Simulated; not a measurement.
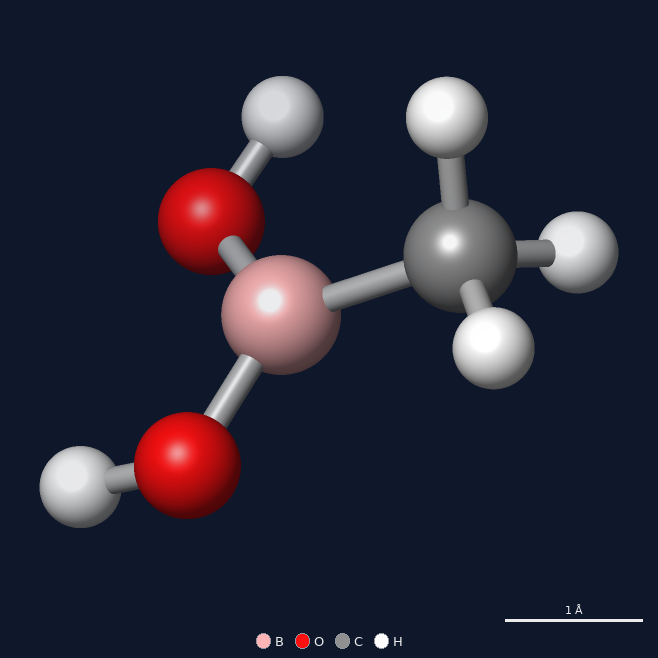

A ball-and-stick model of a molecule.

Computed geometry: PBE0-D4/def2-TZVP optimisation.

**Which formula does it have?**

CH₅BO₂, 9 atoms: 1 carbon, 5 hydrogen, 1 boron and 2 oxygen.

**How many bonds of each kind are drawn?**

3 C–H, 2 B–O, 2 O–H, 1 C–B. Sticks follow a distance rule.

**Give the symmetry (Schoenflies symbol).**

Cs.

**How many sets of symmetry-equivalent atoms are there?**

8: 1 B, 1 O, 1 O, 1 C, 1 H, 1 H, 2 H, 1 H.

More results for the same structure follow; atom numbers are the same in all pictures, views and colours differ.

### Geometry

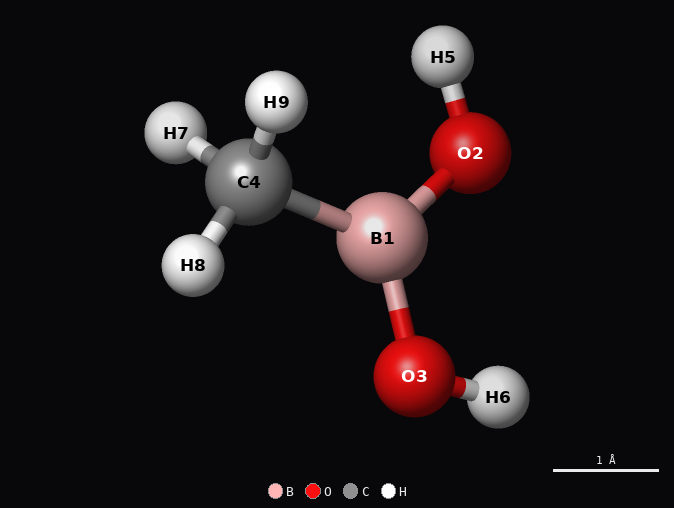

Atoms carry their numbers in the input.

Which atoms are bonded, and how long are the bonds?

```
 bond  length (Å)
B1–O2       1.372
B1–O3       1.362
B1–C4       1.571
O2–H5       0.958
O3–H6       0.962
C4–H7       1.095
C4–H8       1.090
C4–H9       1.095
```

### Electronic properties

Properties computed with RKS PBE0-D4/def2-TZVP.

Computed properties:

- dipole moment: 1.53 D
- harmonic zero-point energy: 186.3 kJ/mol
- dispersion correction: −9.4 kJ/mol

### Charges

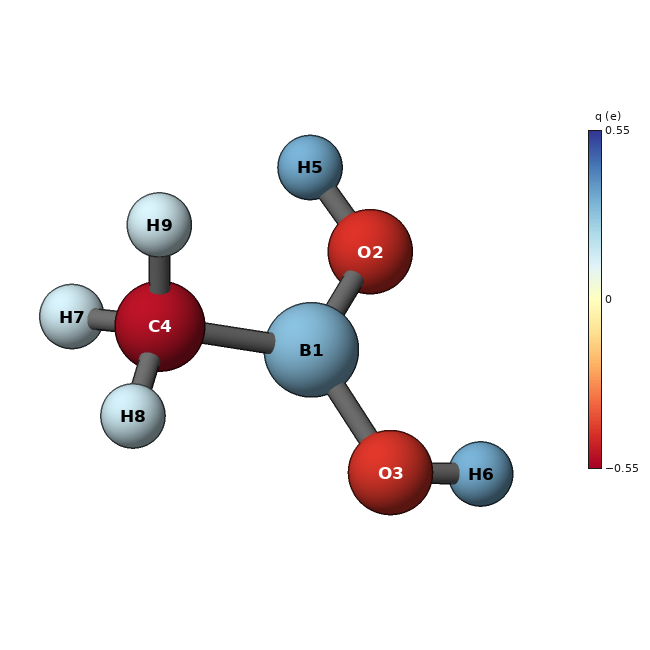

Atoms are coloured by their Mulliken charges. Method: RKS PBE0-D4/def2-TZVP.

**Which atom carries the highest charge (most positive or least negative)?**

H5, H6 (0.33 e).

**And the lowest?**

C4 (−0.50 e).

List the Mulliken charges.

| atom | value (e) |
| --- | --- |
| B1 | 0.29 |
| O2 | −0.44 |
| O3 | −0.43 |
| C4 | −0.50 |
| H5 | 0.33 |
| H6 | 0.33 |
| H7 | 0.14 |
| H8 | 0.15 |
| H9 | 0.14 |

### Vibrations

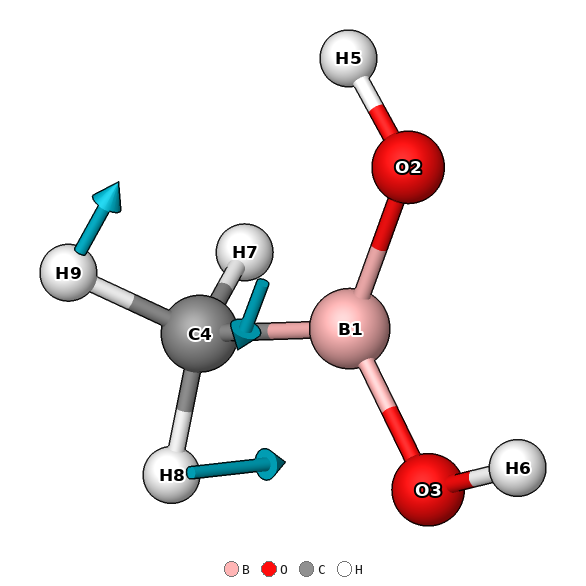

The arrows show one normal mode. Harmonic vibrations computed with RKS PBE0-D4/def2-TZVP at a stationary point of the same level.

**Describe the motion.**

Mostly H–C–H bending.

**Estimate its harmonic wavenumber.**

1467 cm⁻¹; it is mode 15 of 21 counted from the lowest.

Mulliken values depend strongly on the basis set and can even reverse the polarity of a bond.

Wall time of the runs with 9 atoms in the input: PBE0-D4/def2-TZVP relaxation, 8.5 s; PBE0-D4/def2-TZVP vibrational analysis, 44 s. They ran on 4 threads (processor not recorded). This isn't a like-for-like benchmark. The program was a development build.
